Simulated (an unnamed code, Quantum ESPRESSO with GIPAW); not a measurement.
# ¹⁷O NMR of CaSi₂O₅ glass, atom by atom

The model of silicate glass has 32 atoms (Ca₄Si₈O₂₀). It was melted and quenched by classical molecular dynamics and then relaxed with PBE. Each point is one O atom, with its shielding from a GIPAW calculation (PBE, Quantum ESPRESSO) and its coupling from the field gradient by the unnamed code.

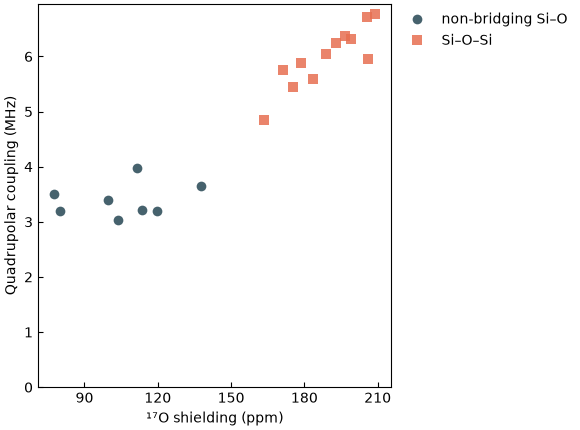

Oxygens bound to one Si and not bridging average 105.3 ppm and oxygens in Si–O–Si bridges 189.2 ppm. The two don't overlap on this axis. The coupling parts them too: 6.0 MHz on average for the second, 3.4 MHz for the first. Computed so, ¹⁷O couplings come out about 10 to 20 % above those measured in silica. With so few atoms and so fast a quench the model tells how the surroundings show in the spectrum, not how common each is in a real glass.

Wall times in the study that this comes from, which may hold more runs than are used here (PBE, CaSi2O5, 32 atoms, k-mesh 2×2×2), on shared hosts:

| program | run | cutoff | hardware | wall time |
| --- | --- | --- | --- | --- |
| unnamed code | cell relaxation | 420 eV | 4 threads of Arm Neoverse V1 | 2.6 min |
| unnamed code | SCF and fields at the nuclei | 420 eV | 4 threads of Arm Neoverse V1 | 17 s |

Each time is that of one step. Some steps read the files of earlier runs, which need not all be listed here.

[This study's Quantum ESPRESSO runs used a patched development version (8.0dev).]
